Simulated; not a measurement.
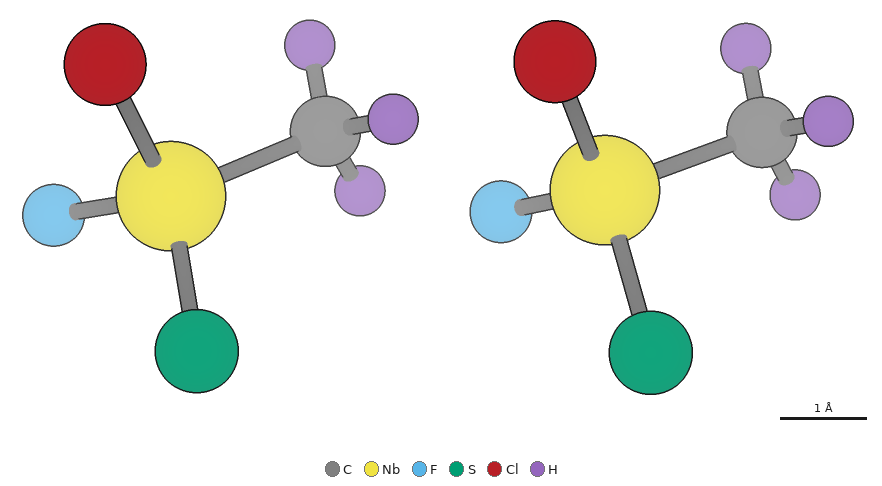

Two geometries of CH$_{3}$ClFNbS (coarse preliminary run), drawn at one scale. One is the start of a relaxation, the other its converged end. The picture is a ball-and-stick view, seen at a tilt.

The calculation used RKS PBE-D4/def2-SVP. Set-up: force threshold 0.03 eV/Å; at most 200 steps.

Q: Which of the two is the end point?

A: The right one is the relaxed one. The start comes from a force field. Over 5 geometry steps the energy falls by 12.7 kcal/mol. The largest force component goes from 5.2 to 0.012 eV/Å. The atom that moves furthest after the best rigid fit is the S atom (0.16 Å). By element the largest moves are S 0.16 Å, Cl 0.12 Å, Nb 0.11 Å, C 0.10 Å, H 0.10 Å, F 0.10 Å. Some distances before and after: Nb–S 2.033 → 2.151 Å, Cl–Nb 2.395 → 2.298 Å, F–Nb 1.956 → 1.868 Å, C–H 1.162 → 1.111 Å. Among the angles between lasting bonds that change: C–Nb–S 112.3° → 103.1°, F–Nb–Cl 110.0° → 117.4°, Nb–C–H 106.4° → 110.5°.

A run of the calculation behind this (8 atoms in its input) took 11 s of wall time on 4 threads of Arm Neoverse V1. Command: `dft run in.yaml --threads 4 --pin off --events-out ev --progress --plain --max-ram 10444MiB`. The host was shared, so the time is rough. The program was a development build.
